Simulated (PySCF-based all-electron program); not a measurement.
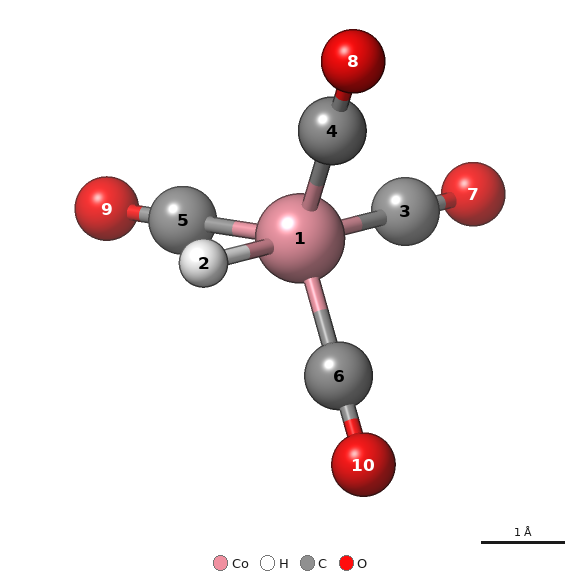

Simulated data, not a measurement (program: PySCF-based all-electron program).

Numbered structure. Charge 0, singlet. Geometry: a fixed input geometry, not necessarily a minimum.

List the bonds and their lengths.

```tsv
bond	length (Å)
Co1–H2	1.636
Co1–C3	1.785
Co1–C4	1.781
Co1–C5	1.781
Co1–C6	1.781
C3–O7	1.150
C4–O8	1.151
C5–O9	1.151
C6–O10	1.151
```
